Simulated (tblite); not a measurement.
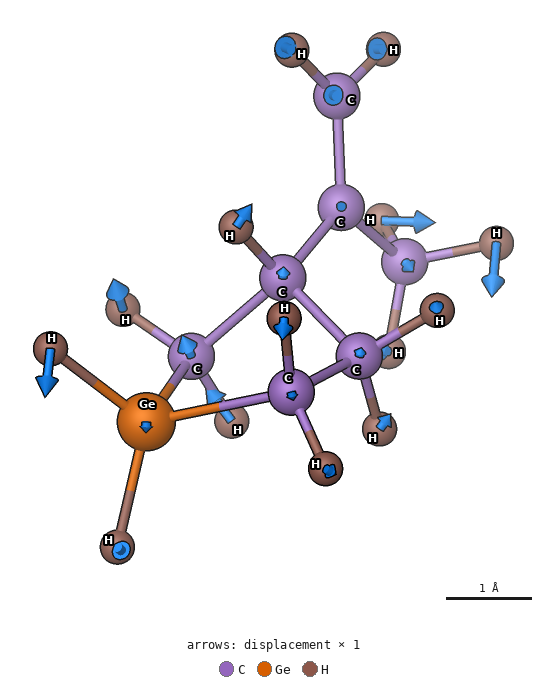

This is a relaxation of C$_{7}$H$_{14}$Ge. The starting structure is drawn; blue arrows show the displacements, at their true length. The two geometries are superimposed by the best rigid fit.

The picture is a ball-and-stick view, seen from a free direction.

Level of theory: GFN2-xTB geometry optimisation, gas phase (tblite 0.8.0). 

Question: Atoms of which element are displaced furthest, and by how much?

Answer: Hydrogen: up to 0.76 Å, against 0.34 Å for carbon.

Question: What did the optimiser do to the structure, and how much energy did it gain?

Answer: The largest move after the best rigid fit is that of an H atom, 0.76 Å. Largest moves by element: H 0.76 Å, C 0.34 Å, Ge 0.14 Å. Among the contacts that change: C–C 1.458 → 1.506 Å, Ge–H 1.551 → 1.506 Å, C–H 1.125 → 1.090 Å, C–H 1.110 → 1.077 Å. Bond angles that change, for instance: C–C–Ge 94.5° → 103.0°, H–Ge–H 114.2° → 106.3°, H–C–H 114.7° → 107.4°. Among other motions, torsion angles change about C–C by about 40°. The energy falls by 13.5 kcal/mol in 121 geometry steps.

Time and hardware: the GFN2-xTB geometry optimisation behind this (22 atoms in its input) took 1.7 s (wall time) on one thread of Arm Neoverse N1, with a peak memory of 0.18 GiB. The host was shared with other jobs, which can slow a run.
